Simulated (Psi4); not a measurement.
# B3LYP/def2-TZVP run of C2H3Al (ethynylalumane)

Aim: the vertical singlet–triplet gap of C2H3Al (ethynylalumane) at B3LYP/def2-TZVP, from 2 runs. 

The results are computed with Psi4 1.11.

6 further runs of the same task are left out: 3 that didn't finish, 3 set aside as unsound or not needed. Runs told in other sessions of the task aren't counted.

### Step 1. Starting point

C2H3Al has 6 atoms, charge 0, and is taken as a singlet. As SMILES, `C#[C][AlH2]`. The coordinates come from a PBE0-D4/def2-TZVP relaxation.

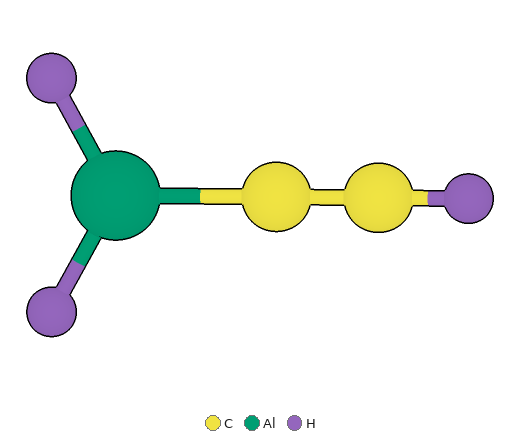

Viewed from a chosen angle; carbon yellow, aluminium teal, hydrogen purple.

### Step 2. Energy and gradient at B3LYP/def2-TZVP

The input, input.dat:

```
memory 2200 MB

molecule geom {
  0 1
  C     -0.792800    -1.637600    -0.298100
  C     -0.266100    -0.564200    -0.106200
  Al     0.564800     1.124200     0.195000
  H     -1.257000    -2.583100    -0.467400
  H      1.356700     1.804700    -0.990500
  H      0.436600     1.792000     1.621000
  symmetry c1
  no_reorient
  no_com
}

set basis def2-TZVP
set reference rks
set puream true
set e_convergence 1e-09
set d_convergence 1e-08
set scf_type pk
set dft_radial_points 99
set dft_spherical_points 590

e_tot, wfn = gradient("b3lyp", return_wfn=True)
oeprop(wfn, "MAYER_INDICES", "WIBERG_LOWDIN_INDICES", "LOWDIN_CHARGES", title="B3LYP")
print_variables()
```

Started as:

```bash
$ psi4 -i input.dat -o output.dat -n 1
```

output.dat:

```text
Psi4 1.11 release

gradient() will perform analytic gradient computation.

   => Loading Basis Set <=

    Name: DEF2-TZVP
    Role: ORBITAL
    Keyword: BASIS

         ---------------------------------------------------------
                                   SCF
                              RKS Reference
                        1 Threads,   2098 MiB Core
         ---------------------------------------------------------

  ==> Geometry <==

    Molecular point group: c1
    Full point group: C1

    Geometry (in Angstrom), charge = 0, multiplicity = 1:

       Center              X                  Y                   Z               Mass
    ------------   -----------------  -----------------  -----------------  -----------------
         C           -0.792800000000    -1.637600000000    -0.298100000000    12.000000000000
         C           -0.266100000000    -0.564200000000    -0.106200000000    12.000000000000
         AL           0.564800000000     1.124200000000     0.195000000000    26.981538530000
         H           -1.257000000000    -2.583100000000    -0.467400000000     1.007825032230
         H            1.356700000000     1.804700000000    -0.990500000000     1.007825032230
         H            0.436600000000     1.792000000000     1.621000000000     1.007825032230

  Running in c1 symmetry.

  Rotational constants: A =      4.35396  B =      0.15874  C =      0.15316 [cm^-1]
  Rotational constants: A = 130528.51685  B =   4758.76583  C =   4591.68908 [MHz]
  Nuclear repulsion =   69.410462182866823

  Charge       = 0
  Multiplicity = 1
  Electrons    = 28
  Nalpha       = 14
  Nbeta        = 14

  ==> Algorithm <==

  SCF Algorithm Type is PK.
  DIIS enabled.
  MOM disabled.
  Fractional occupation disabled.
  Guess Type is SAD.
  Energy threshold   = 1.00e-09
  Density threshold  = 1.00e-08
  Integral threshold = 1.00e-12

  ==> Primary Basis <==

  Basis Set: DEF2-TZVP
    Blend: DEF2-TZVP
    Number of shells: 47
    Number of basis functions: 117
    Number of Cartesian functions: 132
    Spherical Harmonics?: true
    Max angular momentum: 3

  ==> DFT Potential <==

   => LibXC <=

    Version 7.1.2

   => Composite Functional: B3LYP <=

    B3LYP Hyb-GGA Exchange-Correlation Functional

    Deriv               =              1
    GGA                 =           TRUE
    Meta                =          FALSE

    Exchange Hybrid     =           TRUE
    MP2 Hybrid          =          FALSE

   => Exchange Functionals <=

    0.0800   Slater exchange
    0.7200         Becke 88

   => Exact (HF) Exchange <=

    0.2000               HF

   => Correlation Functionals <=

    0.1900   Vosko, Wilk & Nusair (VWN5_RPA)
    0.8100   Lee, Yang & Parr

   => LibXC Density Thresholds  <==

    XC_HYB_GGA_XC_B3LYP:  1.00E-15

   => Molecular Quadrature <=

    Radial Scheme          =       TREUTLER
    Pruning Scheme         =           NONE
    Nuclear Scheme         =       TREUTLER

    Blocking Scheme        =         OCTREE
    BS radius alpha        =              1
    Pruning alpha          =              1
    Radial Points          =             99
    Spherical Points       =            590
    Total Points           =         336031
    Total Blocks           =           2454
    Max Points             =            256
    Max Functions          =            115
    Weights Tolerance      =       1.00E-15

  ==> Integral Setup <==

  Using in-core PK algorithm.
   Calculation information:
      Number of atoms:                   6
      Number of AO shells:              47
      Number of primitives:             85
      Number of atomic orbitals:       132
      Number of basis functions:       117

      Integral cutoff                 1.00e-12
      Number of threads:                 1

  Performing in-core PK
  Using 47658312 doubles for integral storage.
  We computed 565212 shell quartets total.
  Whereas there are 636756 unique shell quartets.

  ==> DiskJK: Disk-Based J/K Matrices <==

    J tasked:                  Yes
    K tasked:                  Yes
    wK tasked:                  No
    Memory [MiB]:             1429
    Schwarz Cutoff:          1E-12

  Cached 14.3% of DFT collocation blocks in 0.131 [GiB].

  Minimum eigenvalue in the overlap matrix is 2.4642263459E-05.
  Reciprocal condition number of the overlap matrix is 4.0737343787E-06.
    Using symmetric orthogonalization.

  ==> Pre-Iterations <==

  SCF Guess: Superposition of Atomic Densities via on-the-fly atomic UHF (no occupation information).

   -------------------------
    Irrep   Nso     Nmo
   -------------------------
     A        117     117
   -------------------------
    Total     117     117
   -------------------------

  ==> Iterations <==

                        Total Energy        Delta E     RMS |[F,P]|

   @RKS iter SAD:  -319.59625248211881   -3.19596e+02   0.00000e+00
   @RKS iter   1:  -320.15600850286825   -5.59756e-01   6.23101e-03 DIIS/ADIIS
   @RKS iter   2:  -319.90834977107335    2.47659e-01   7.73957e-03 DIIS/ADIIS
   @RKS iter   3:  -320.42576788525020   -5.17418e-01   1.04780e-03 DIIS/ADIIS
   @RKS iter   4:  -320.42915251918510   -3.38463e-03   8.29808e-04 DIIS/ADIIS
   @RKS iter   5:  -320.43308180081158   -3.92928e-03   3.35800e-04 DIIS/ADIIS
   @RKS iter   6:  -320.43388991501502   -8.08114e-04   1.63517e-05 DIIS
   @RKS iter   7:  -320.43389142542770   -1.51041e-06   2.35630e-06 DIIS
   @RKS iter   8:  -320.43389148103449   -5.56068e-08   4.35573e-07 DIIS
   @RKS iter   9:  -320.43389148297740   -1.94291e-09   6.38695e-08 DIIS
   @RKS iter  10:  -320.43389148305067   -7.32712e-11   1.19862e-08 DIIS
   @RKS iter  11:  -320.43389148305397   -3.29692e-12   3.46354e-09 DIIS
  Energy and wave function converged.

  ==> Post-Iterations <==

   Electrons on quadrature grid:
      Ntotal   =   28.0000001812 ; deviation = 1.812e-07

    Orbital Energies [Eh]
    ---------------------

    Doubly Occupied:

       1A    -56.030443     2A    -10.182714     3A    -10.159595
       4A     -4.139823     5A     -2.698094     6A     -2.689634
       7A     -2.688841     8A     -0.748063     9A     -0.550440
      10A     -0.452758    11A     -0.352481    12A     -0.320740
      13A     -0.299565    14A     -0.287530

    Virtual:

      15A     -0.076247    16A      0.001291    17A      0.028616
      18A      0.033542    19A      0.038196    20A      0.070295
      21A      0.099417    22A      0.102618    23A      0.140546
      24A      0.143064    25A      0.183062    26A      0.193634
      27A      0.219952    28A      0.222203    29A      0.267280
      30A      0.275694    31A      0.301260    32A      0.303178
      33A      0.340808    34A      0.350539    35A      0.373036
      36A      0.380771    37A      0.403408    38A      0.461107
      39A      0.483729    40A      0.572612    41A      0.586730
      42A      0.627081    43A      0.640950    44A      0.688072
      45A      0.706947    46A      0.708014    47A      0.723706
      48A      0.737266    49A      0.764901    50A      0.789219
      51A      0.802655    52A      0.812714    53A      0.858484
      54A      0.875665    55A      0.951618    56A      0.995009
      57A      1.022522    58A      1.024064    59A      1.032368
      60A      1.084602    61A      1.257608    62A      1.332342
      63A      1.400753    64A      1.405523    65A      1.487088
      66A      1.491812    67A      1.604412    68A      1.619147
      69A      1.627124    70A      1.722643    71A      1.774176
      72A      1.830417    73A      1.884623    74A      1.932916
      75A      1.940566    76A      1.975800    77A      2.097487
      78A      2.182457    79A      2.200979    80A      2.267239
      81A      2.303995    82A      2.352614    83A      2.529066
      84A      2.529552    85A      2.532573    86A      2.538175
      87A      2.580325    88A      2.647969    89A      2.696519
      90A      2.759371    91A      2.804051    92A      2.842499
      93A      2.889334    94A      2.935158    95A      2.944655
      96A      2.985141    97A      2.993195    98A      3.101645
      99A      3.114377   100A      3.142149   101A      3.176185
     102A      3.422463   103A      3.600186   104A      3.615147
     105A      3.710117   106A      3.730287   107A      4.169281
     108A      4.604102   109A      4.625543   110A      4.709488
     111A      5.257620   112A      7.745741   113A      9.147035
     114A      9.236798   115A      9.531370   116A     22.113408
     117A     22.704466

    Final Occupation by Irrep:
              A
    DOCC [    14 ]
    NA   [    14 ]
    NB   [    14 ]

  @RKS Final Energy:  -320.43389148305397

   => Energetics <=

    Nuclear Repulsion Energy =             69.4104621828668229
    One-Electron Energy =                -578.8129758566067267
    Two-Electron Energy =                 213.6529313596309692
    DFT Exchange-Correlation Energy =     -24.6843091689450631
    Empirical Dispersion Energy =           0.0000000000000000
    VV10 Nonlocal Energy =                  0.0000000000000000
    Total Energy =                       -320.4338914830539693

Computation Completed

Properties will be evaluated at   0.000000,   0.000000,   0.000000 [a0]

Properties computed using the SCF density matrix

 Multipole Moments:

 ------------------------------------------------------------------------------------
     Multipole            Electronic (a.u.)      Nuclear  (a.u.)        Total (a.u.)
 ------------------------------------------------------------------------------------

 L = 1.  Multiply by 2.5417464519 to convert [e a0] to [Debye]
 Dipole X            :         -2.9781989            2.8823993           -0.0957997
 Dipole Y            :         -4.7638024            4.5682239           -0.1955785
 Dipole Z            :         -0.5497825            0.5145724           -0.0352101
 Magnitude           :                                                    0.2206089

 ------------------------------------------------------------------------------------

	total time  =         13 seconds =       0.22 minutes

         ------------------------------------------------------------
                                   SCF GRAD
         ------------------------------------------------------------

  ==> Geometry <==

    Molecular point group: c1
    Full point group: C1

    Geometry (in Angstrom), charge = 0, multiplicity = 1:

       Center              X                  Y                   Z               Mass
    ------------   -----------------  -----------------  -----------------  -----------------
         C           -0.792800000000    -1.637600000000    -0.298100000000    12.000000000000
         C           -0.266100000000    -0.564200000000    -0.106200000000    12.000000000000
         AL           0.564800000000     1.124200000000     0.195000000000    26.981538530000
         H           -1.257000000000    -2.583100000000    -0.467400000000     1.007825032230
         H            1.356700000000     1.804700000000    -0.990500000000     1.007825032230
         H            0.436600000000     1.792000000000     1.621000000000     1.007825032230

  Nuclear repulsion =   69.410462182866823

  ==> Basis Set <==

  Basis Set: DEF2-TZVP
    Blend: DEF2-TZVP
    Number of shells: 47
    Number of basis functions: 117
    Number of Cartesian functions: 132
    Spherical Harmonics?: true
    Max angular momentum: 3

  ==> DirectJKGrad: Integral-Direct SCF Gradients <==

    Gradient:                    1
    J tasked:                  Yes
    K tasked:                  Yes
    wK tasked:                  No
    Integrals threads:           1
    Schwarz Cutoff:          1E-12

  ==> DFT Potential <==

   => LibXC <=

    Version 7.1.2

   => Composite Functional: B3LYP <=

    B3LYP Hyb-GGA Exchange-Correlation Functional

    Deriv               =              1
    GGA                 =           TRUE
    Meta                =          FALSE

    Exchange Hybrid     =           TRUE
    MP2 Hybrid          =          FALSE

   => Exchange Functionals <=

    0.0800   Slater exchange
    0.7200         Becke 88

   => Exact (HF) Exchange <=

    0.2000               HF

   => Correlation Functionals <=

    0.1900   Vosko, Wilk & Nusair (VWN5_RPA)
    0.8100   Lee, Yang & Parr

   => LibXC Density Thresholds  <==

    XC_HYB_GGA_XC_B3LYP:  1.00E-15

   => Molecular Quadrature <=

    Radial Scheme          =       TREUTLER
    Pruning Scheme         =           NONE
    Nuclear Scheme         =       TREUTLER

    Blocking Scheme        =         OCTREE
    BS radius alpha        =              1
    Pruning alpha          =              1
    Radial Points          =             99
    Spherical Points       =            590
    Total Points           =         336031
    Total Blocks           =           2454
    Max Points             =            256
    Max Functions          =            115
    Weights Tolerance      =       1.00E-15

  -Total Gradient:
     Atom            X                  Y                   Z
    ------   -----------------  -----------------  -----------------
       1        0.000818682818     0.001625076969     0.000301542014
       2        0.000112705812     0.000285049056     0.000053498870
       3       -0.000732289212    -0.001516210056    -0.000292440337
       4       -0.000700631072    -0.001422224464    -0.000264310129
       5        0.000698498614     0.000515148126    -0.001178149139
       6       -0.000196762413     0.000513556953     0.001379921825

	total time  =          7 seconds =       0.12 minutes

Properties will be evaluated at   0.000000,   0.000000,   0.000000 [a0]

Properties computed using the B3LYP density matrix

  Lowdin Charges: (a.u.)
   Center  Symbol    Alpha    Beta     Spin     Total
       1     C     3.04091  3.04091  0.00000 -0.08182
       2     C     3.11331  3.11331  0.00000 -0.22662
       3    AL     6.29458  6.29458  0.00000  0.41084
       4     H     0.43780  0.43780  0.00000  0.12441
       5     H     0.55670  0.55670  0.00000 -0.11340
       6     H     0.55670  0.55670  0.00000 -0.11341

  Total alpha = 14.00000, Total beta = 14.00000, Total charge =  0.00000

  Mayer Bond Indices:

  Irrep: 1 Size: 6 x 6

                 1                   2                   3                   4                   5

    1     0.00000000000000     2.49254507123132     0.06490514445651     0.94427879364218     0.00588320527550
    2     2.49254507123132     0.00000000000000     0.99427949664813     0.02445294149818     0.00729766214511
    3     0.06490514445651     0.99427949664813     0.00000000000000     0.00298029714865     0.94096646755022
    4     0.94427879364218     0.02445294149818     0.00298029714865     0.00000000000000     0.00031394630773
    5     0.00588320527550     0.00729766214511     0.94096646755022     0.00031394630773     0.00000000000000
    6     0.00587091914898     0.00731177387937     0.94097456556388     0.00031333038815     0.01608569157147

                 6

    1     0.00587091914898
    2     0.00731177387937
    3     0.94097456556388
    4     0.00031333038815
    5     0.01608569157147
    6     0.00000000000000

  Atomic Valences:

 #  #
 Irrep: 1
      1:    3.513483133754481
      2:    3.525886945402112
      3:    2.944105971367386
      4:    0.972339308984888
      5:    0.970546972850024
      6:    0.970556280551846

  Wiberg Bond Indices using Orthogonal Lowdin Orbitals:

  Irrep: 1 Size: 6 x 6

                 1                   2                   3                   4                   5

    1     0.00000000000000     2.99926952132914     0.37652858209796     0.91927032034411     0.00683345440383
    2     2.99926952132914     0.00000000000000     1.14115713463337     0.12057648401382     0.05169722981187
    3     0.37652858209796     1.14115713463337     0.00000000000000     0.01234933411900     0.94265479590613
    4     0.91927032034411     0.12057648401382     0.01234933411900     0.00000000000000     0.00022592191824
    5     0.00683345440383     0.05169722981187     0.94265479590613     0.00022592191824     0.00000000000000
    6     0.00682333311265     0.05168011260499     0.94267598183197     0.00022574285674     0.01471931009203

                 6

    1     0.00682333311265
    2     0.05168011260499
    3     0.94267598183197
    4     0.00022574285674
    5     0.01471931009203
    6     0.00000000000000

  Atomic Valences:

 #  #
 Irrep: 1
      1:    4.308725211287690
      2:    4.364380482393191
      3:    3.415365828588430
      4:    1.052647803251914
      5:    1.016130712132107
      6:    1.016124480498375

  Variable Map:
  ----------------------------------------------------------------------------
  "CURRENT ENERGY"              =>    -320.433891483054
  "CURRENT REFERENCE ENERGY"    =>    -320.433891483054
  "DD SOLVATION ENERGY"         =>       0.000000000000
  "DFT FUNCTIONAL TOTAL ENERGY" =>    -320.433891483054
  "DFT TOTAL ENERGY"            =>    -320.433891483054
  "DFT VV10 ENERGY"             =>       0.000000000000
  "DFT XC ENERGY"               =>     -24.684309168945
  "GRID ELECTRONS ALPHA"        =>      14.000000090601
  "GRID ELECTRONS BETA"         =>      14.000000090601
  "GRID ELECTRONS TOTAL"        =>      28.000000181202
  "NUCLEAR REPULSION ENERGY"    =>      69.410462182867
  "ONE-ELECTRON ENERGY"         =>    -578.812975856607
  "PCM POLARIZATION ENERGY"     =>       0.000000000000
  "PE ENERGY"                   =>       0.000000000000
  "SCF ITERATION ENERGY"        =>    -320.433891483054
  "SCF ITERATIONS"              =>      11.000000000000
  "SCF TOTAL ENERGY"            =>    -320.433891483054
  "TWO-ELECTRON ENERGY"         =>     213.652931359631
  "XC GRID RADIAL POINTS"       =>      99.000000000000
  "XC GRID SPHERICAL POINTS"    =>     590.000000000000
  "XC GRID TOTAL POINTS"        =>  336031.000000000000

  Array Variable Map:
  ----------------------------------------------------------------------------
  "CURRENT DIPOLE"              =>      -0.095799682022 ... -0.035210111435 1 by 3
  "CURRENT GRADIENT"            =>       0.000818682818 ... 0.001379921825 6 by 3
  "DFT TOTAL GRADIENT"          =>       0.000818682818 ... 0.001379921825 6 by 3
  "SCF DIPOLE"                  =>      -0.095799682022 ... -0.035210111435 1 by 3
  "SCF TOTAL ENERGIES"          =>    -319.596252482119 ... -320.433891483054 1 by 12
  "SCF TOTAL GRADIENT"          =>       0.000818682818 ... 0.001379921825 6 by 3

    Psi4 run time: 0:00:19.60
```

It took 21 s on 1 thread of Intel Xeon 6975P-C (Granite Rapids), shared host; peak memory 0.73 GiB.

(Part 1 of 2 ends here.)
